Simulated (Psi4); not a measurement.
# CHN: single-point calculation

System: CHN, SMILES C#N.
Method: CCSD(T)/aug-cc-pVDZ, RHF (Psi4 1.11).

The geometry comes from this level: PBE0-D4/def2-TZVP.

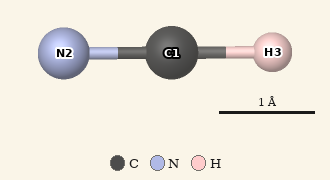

Figure 1. The structure as given in the input (ball-and-stick view, seen on its broad side; atoms are numbered from 1 in the order of the input). Bond lengths as drawn: C–H 1.07 Å and C–N 1.15 Å.

The input (input.in)
```
memory 1.6 GB

molecule mol {
  0 1
  C     -0.005600    -0.024400    -0.005600
  N      0.252000     1.061000     0.255200
  H     -0.246400    -1.036600    -0.249500
  symmetry c1
}

set {
  basis           aug-cc-pVDZ
  reference       rhf
  scf_type        pk
  num_frozen_docc 2
  guess           gwh
}

energy("ccsd(t)")
```

Run on 1 thread of Intel Xeon (Sapphire Rapids), 16 GiB of memory available, shared host.

Run as:
```bash
psi4 -n 1 input.in input.out
```

The program's output
```
Psi4 1.11 release

   => Loading Basis Set <=

    Name: AUG-CC-PVDZ
    Role: ORBITAL
    Keyword: BASIS

         ---------------------------------------------------------
                                   SCF
                              RHF Reference
                        1 Threads,   1525 MiB Core
         ---------------------------------------------------------

  ==> Geometry <==

    Molecular point group: c1
    Full point group: Cs

    Geometry (in Angstrom), charge = 0, multiplicity = 1:

       Center              X                  Y                   Z               Mass
    ------------   -----------------  -----------------  -----------------  -----------------
         C            0.176604492375    -0.525147176431     0.000000000000    12.000000000000
         N           -0.188630852959     0.560703044603    -0.000000000000    14.003074004430
         H            0.518103706796    -1.537767034300     0.000000000000     1.007825032230

  Running in c1 symmetry.

  Rotational constants: A = 31953316.29086  B =      1.50005  C =      1.50005 [cm^-1]
  Rotational constants: A = 957936323208.84766  B =  44970.40221  C =  44970.40009 [MHz]
  Nuclear repulsion =   24.044168574042338

  Charge       = 0
  Multiplicity = 1
  Electrons    = 14
  Nalpha       = 7
  Nbeta        = 7

  ==> Algorithm <==

  SCF Algorithm Type is PK.
  DIIS enabled.
  MOM disabled.
  Fractional occupation disabled.
  Guess Type is GWH.
  Energy threshold   = 1.00e-08
  Density threshold  = 1.00e-08
  Integral threshold = 1.00e-12

  ==> Primary Basis <==

  Basis Set: AUG-CC-PVDZ
    Blend: AUG-CC-PVDZ
    Number of shells: 23
    Number of basis functions: 55
    Number of Cartesian functions: 59
    Spherical Harmonics?: true
    Max angular momentum: 2

  ==> Integral Setup <==

  Using in-core PK algorithm.
   Calculation information:
      Number of atoms:                   3
      Number of AO shells:              23
      Number of primitives:             57
      Number of atomic orbitals:        59
      Number of basis functions:        55

      Integral cutoff                 1.00e-12
      Number of threads:                 1

  Performing in-core PK
  Using 2373140 doubles for integral storage.
  We computed 38226 shell quartets total.
  Whereas there are 38226 unique shell quartets.

  ==> DiskJK: Disk-Based J/K Matrices <==

    J tasked:                  Yes
    K tasked:                  Yes
    wK tasked:                  No
    Memory [MiB]:             1144
    Schwarz Cutoff:          1E-12

  Minimum eigenvalue in the overlap matrix is 6.3884769042E-04.
  Reciprocal condition number of the overlap matrix is 1.1385031704E-04.
    Using symmetric orthogonalization.

  ==> Pre-Iterations <==

  SCF Guess: Generalized Wolfsberg-Helmholtz applied to core Hamiltonian.

   -------------------------------------------------------
    Irrep   Nso     Nmo     Nalpha   Nbeta   Ndocc  Nsocc
   -------------------------------------------------------
     A         55      55       7       7       7       0
   -------------------------------------------------------
    Total      55      55       7       7       7       0
   -------------------------------------------------------

  ==> Iterations <==

                        Total Energy        Delta E     RMS |[F,P]|

   @RHF iter   1:   -91.78705869506167   -9.17871e+01   3.39847e-02 ADIIS/DIIS
   @RHF iter   2:   -92.23123697468770   -4.44178e-01   2.02799e-02 ADIIS/DIIS
   @RHF iter   3:   -92.79008040307208   -5.58843e-01   8.40619e-03 ADIIS/DIIS
   @RHF iter   4:   -92.88534700493349   -9.52666e-02   1.10690e-03 ADIIS/DIIS
   @RHF iter   5:   -92.88783497731224   -2.48797e-03   2.63084e-04 ADIIS/DIIS
   @RHF iter   6:   -92.88804858720079   -2.13610e-04   9.70045e-05 DIIS
   @RHF iter   7:   -92.88806942005880   -2.08329e-05   1.71850e-05 DIIS
   @RHF iter   8:   -92.88807090585526   -1.48580e-06   5.12781e-06 DIIS
   @RHF iter   9:   -92.88807107142499   -1.65570e-07   1.64976e-06 DIIS
   @RHF iter  10:   -92.88807109340141   -2.19764e-08   7.49847e-07 DIIS
   @RHF iter  11:   -92.88807109784474   -4.44334e-09   2.63036e-07 DIIS
   @RHF iter  12:   -92.88807109854339   -6.98648e-10   9.46513e-08 DIIS
   @RHF iter  13:   -92.88807109859674   -5.33475e-11   1.88966e-08 DIIS
   @RHF iter  14:   -92.88807109859840   -1.66267e-12   3.23786e-09 DIIS
  Energy and wave function converged.

  ==> Post-Iterations <==

    Orbital Energies [Eh]
    ---------------------

    Doubly Occupied:

       1A    -15.608724     2A    -11.301214     3A     -1.245312
       4A     -0.810817     5A     -0.581623     6A     -0.499143
       7A     -0.499143

    Virtual:

       8A      0.028915     9A      0.082515    10A      0.084401
      11A      0.084401    12A      0.157165    13A      0.161764
      14A      0.161764    15A      0.181810    16A      0.246780
      17A      0.246781    18A      0.270684    19A      0.339420
      20A      0.414886    21A      0.414886    22A      0.431751
      23A      0.431751    24A      0.498276    25A      0.573510
      26A      0.652422    27A      0.652422    28A      0.765824
      29A      0.821568    30A      0.821568    31A      0.822198
      32A      0.822198    33A      0.872284    34A      1.002531
      35A      1.002531    36A      1.095505    37A      1.309741
      38A      1.520731    39A      1.590766    40A      1.590766
      41A      1.635768    42A      1.635768    43A      1.689430
      44A      1.689430    45A      1.908816    46A      2.226589
      47A      2.226589    48A      2.342024    49A      2.584097
      50A      2.584097    51A      2.624742    52A      2.969851
      53A      2.969851    54A      3.431769    55A      3.753642

    Final Occupation by Irrep:
              A
    DOCC [     7 ]
    NA   [     7 ]
    NB   [     7 ]

  @RHF Final Energy:   -92.88807109859840

   => Energetics <=

    Nuclear Repulsion Energy =             24.0441685740423381
    One-Electron Energy =                -172.7725287794315818
    Two-Electron Energy =                  55.8402891067908342
    Total Energy =                        -92.8880710985984024

Computation Completed

Properties will be evaluated at   0.000000,   0.000000,   0.000000 [a0]

Properties computed using the SCF density matrix

 Multipole Moments:

 ------------------------------------------------------------------------------------
     Multipole            Electronic (a.u.)      Nuclear  (a.u.)        Total (a.u.)
 ------------------------------------------------------------------------------------

 L = 1.  Multiply by 2.5417464519 to convert [e a0] to [Debye]
 Dipole X            :         -0.0725138            0.4862543            0.4137404
 Dipole Y            :          0.2145278           -1.4432382           -1.2287104
 Dipole Z            :         -0.0000000            0.0000000           -0.0000000
 Magnitude           :                                                    1.2964993

 ------------------------------------------------------------------------------------

	total time  =          1 seconds =       0.02 minutes
 MINTS: Wrapper to libmints.

   Calculation information:
      Number of threads:                 1
      Number of atoms:                   3
      Number of AO shells:              23
      Number of SO shells:              23
      Number of primitives:             57
      Number of atomic orbitals:        59
      Number of basis functions:        55

      Number of irreps:                  1
      Integral cutoff                 1.00e-12
      Number of functions per irrep: [  55 ]

 OEINTS: Overlap, kinetic, potential, dipole, and quadrupole integrals
         stored in file 35.

      Computing two-electron integrals...done
      Computed 584494 non-zero two-electron integrals.
        Stored in file 33.

	Wfn Parameters:
	--------------------
	Wavefunction         = CCSD_T
	Number of irreps     = 1
	Number of MOs        = 55
	Number of active MOs = 53
	AO-Basis             = NONE
	Semicanonical        = false
	Reference            = RHF
	Print Level          = 1

	IRREP	# MOs	# FZDC	# DOCC	# SOCC	# VIRT	# FZVR
	-----	-----	------	------	------	------	------
	 A	   55	    2	    5	    0	    48	    0
	Transforming integrals...
	IWL integrals will be deleted.
	(OO|OO)...
	Presorting SO-basis two-electron integrals.
	Sorting File: SO Ints (nn|nn) nbuckets = 1
	Constructing frozen core operators
	Starting first half-transformation.
	Sorting half-transformed integrals.
	First half integral transformation complete.
	Starting second half-transformation.
	Two-electron integral transformation complete.
	(OO|OV)...
	Starting second half-transformation.
	Two-electron integral transformation complete.
	(OO|VV)...
	Starting second half-transformation.
	Two-electron integral transformation complete.
	(OV|OO)...
	Starting first half-transformation.
	Sorting half-transformed integrals.
	First half integral transformation complete.
	Starting second half-transformation.
	Two-electron integral transformation complete.
	(OV|OV)...
	Starting second half-transformation.
	Two-electron integral transformation complete.
	(OV|VV)...
	Starting second half-transformation.
	Two-electron integral transformation complete.
	(VV|OO)...
	Starting first half-transformation.
	Sorting half-transformed integrals.
	First half integral transformation complete.
	Starting second half-transformation.
	Two-electron integral transformation complete.
	(VV|OV)...
	Starting second half-transformation.
	Two-electron integral transformation complete.
	(VV|VV)...
	Starting second half-transformation.
	Two-electron integral transformation complete.
	Frozen core energy     =    -88.72163256177905

	Size of irrep 0 of <ab|cd> integrals:      5.308 (MW) /     42.467 (MB)
	Total:                                     5.308 (MW) /     42.467 (MB)

	Size of irrep 0 of <ia|bc> integrals:      0.553 (MW) /      4.424 (MB)
	Total:                                     0.553 (MW) /      4.424 (MB)

	Size of irrep 0 of tijab amplitudes:       0.058 (MW) /      0.461 (MB)
	Total:                                     0.058 (MW) /      0.461 (MB)

	Nuclear Rep. energy          =     24.04416857404234
	SCF energy                   =    -92.88807109859840
	One-electron energy          =    -49.14913978091499
	Two-electron energy          =     20.93853267005306
	Reference energy             =    -92.88807109859863

	total time  =          1 seconds =       0.02 minutes
            **************************
            *                        *
            *        CCENERGY        *
            *                        *
            **************************

    Nuclear Rep. energy (wfn)     =   24.044168574042338
    SCF energy          (wfn)     =  -92.888071098598402
    Reference energy    (file100) =  -92.888071098598630

    Input parameters:
    -----------------
    Wave function   =     CCSD_T
    Reference wfn   =     RHF
    Brueckner       =     No
    Memory (Mbytes) =     1600.0
    Maxiter         =     50
    R_Convergence   =     1.0e-07
    E_Convergence   =     1.0e-06
    Restart         =     Yes
    DIIS            =     Yes
    AO Basis        =     NONE
    ABCD            =     NEW
    Cache Level     =     2
    Cache Type      =     LOW
    Print Level     =     1
    Num. of threads =     1
    # Amps to Print =     10
    Print MP2 Amps? =     No
    Analyze T2 Amps =     No
    Print Pair Ener =     No
    Local CC        =     No
    SCS-MP2         =     False
    SCSN-MP2        =     False
    SCS-CCSD        =     False

MP2 correlation energy -0.2927219570981946
                Solving CC Amplitude Equations
                ------------------------------
  Iter             Energy              RMS        T1Diag      D1Diag    New D1Diag    D2Diag
  ----     ---------------------    ---------   ----------  ----------  ----------   --------
     0        -0.292721957098195    0.000e+00    0.000000    0.000000    0.000000    0.161577
     1        -0.288564304635154    5.582e-02    0.011200    0.021814    0.021814    0.159130
     2        -0.298428341782379    2.287e-02    0.011544    0.022115    0.022115    0.169509
     3        -0.301112290104978    9.736e-03    0.013541    0.025525    0.025525    0.175511
     4        -0.301277054711055    2.806e-03    0.013669    0.025745    0.025745    0.177045
     5        -0.301403092773465    9.851e-04    0.013743    0.025811    0.025811    0.177685
     6        -0.301410128982682    2.122e-04    0.013730    0.025791    0.025791    0.177757
     7        -0.301410625741126    5.866e-05    0.013724    0.025778    0.025778    0.177764
     8        -0.301412080559826    1.623e-05    0.013722    0.025776    0.025776    0.177768
     9        -0.301412229597374    4.546e-06    0.013722    0.025776    0.025776    0.177769
    10        -0.301412067542793    1.443e-06    0.013722    0.025776    0.025776    0.177769
    11        -0.301412134816980    5.386e-07    0.013722    0.025776    0.025776    0.177769
    12        -0.301412118137600    1.824e-07    0.013722    0.025776    0.025776    0.177769
    13        -0.301412121317997    7.065e-08    0.013722    0.025776    0.025776    0.177769

    Iterations converged.

    Largest TIA Amplitudes:
              4  18        -0.0144630505
              3  19         0.0144630499
              4  35        -0.0141563984
              3  36         0.0141563957
              3   6         0.0133079297
              4   5         0.0133077933
              2  11        -0.0119602335
              2   7        -0.0103643020
              2  17        -0.0072246130
              2   0        -0.0063233804

    Largest TIjAb Amplitudes:
      3   3   9   9        -0.0446899054
      4   4   8   8        -0.0446897281
      3   3   6   6        -0.0396143154
      4   4   5   5        -0.0396136948
      3   3   6   9        -0.0375944115
      3   3   9   6        -0.0375944115
      4   4   5   8        -0.0375940254
      4   4   8   5        -0.0375940254
      3   4   9   8        -0.0283074271
      4   3   8   9        -0.0283074271

    SCF energy       (wfn)                    =  -92.888071098598402
    Reference energy (file100)                =  -92.888071098598630

    Opposite-spin MP2 correlation energy      =   -0.218082353158861
    Same-spin MP2 correlation energy          =   -0.074639603939333
    Singles MP2 correlation energy            =   -0.000000000000000
    MP2 correlation energy                    =   -0.292721957098195
      * MP2 total energy                      =  -93.180793055696824

    Opposite-spin CCSD correlation energy     =   -0.239544927501168
    Same-spin CCSD correlation energy         =   -0.061867193816829
    Singles CCSD correlation energy           =    0.000000000000000
    CCSD correlation energy                   =   -0.301412121317997
      * CCSD total energy                     =  -93.189483219916625

            **************************
            *                        *
            *        CCTRIPLES       *
            *                        *
            **************************

    Wave function   =    CCSD_T
    Reference wfn   =      RHF

    Nuclear Rep. energy (wfn)                =   24.044168574042338
    SCF energy          (wfn)                =  -92.888071098598402
    Reference energy    (file100)            =  -92.888071098598630
    CCSD energy         (file100)            =   -0.301412121317997
    Total CCSD energy   (file100)            =  -93.189483219916625

    Number of ijk index combinations:               35
    Approx. words needed per explicit thread:          442368
    Number of threads for explicit ijk threading:    1

    MKL num_threads set to 1 for explicit threading.

    (T) energy                                =   -0.013137210320578
      * CCSD(T) total energy                  =  -93.202620430237204

    Psi4 run time: 0:00:04.68
```

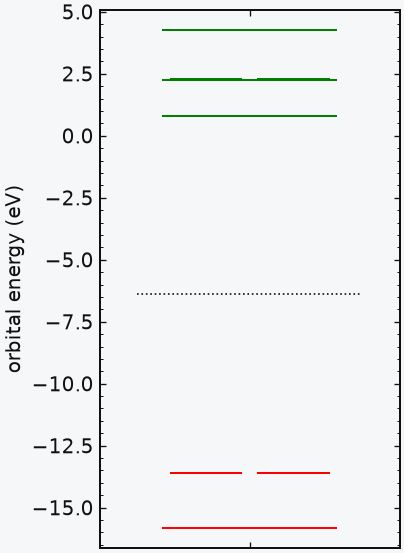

Figure 2. Orbital energies near the frontier (SCF reference); the dotted line parts filled from empty levels, and levels within 0.02 eV of each other stand side by side. Highest filled −13.58 eV, lowest empty 0.79 eV, 14.37 eV apart.

Key numbers

```tsv
quantity	value
outcome	converged
total energy	−93.202620 hartree
SCF energy	−92.888071 hartree
MP2 energy	−93.180793 hartree
CCSD energy	−93.189483 hartree
correlation energy	−0.314549 hartree
(T) correction	−0.013137 hartree
basis functions	55
T1 diagnostic	0.014
HOMO of the SCF reference	−13.58 eV
LUMO of the SCF reference	0.79 eV
wall time	6 s (CPU time 3.7 s; the host was busy)
peak memory	0.27 GiB
```
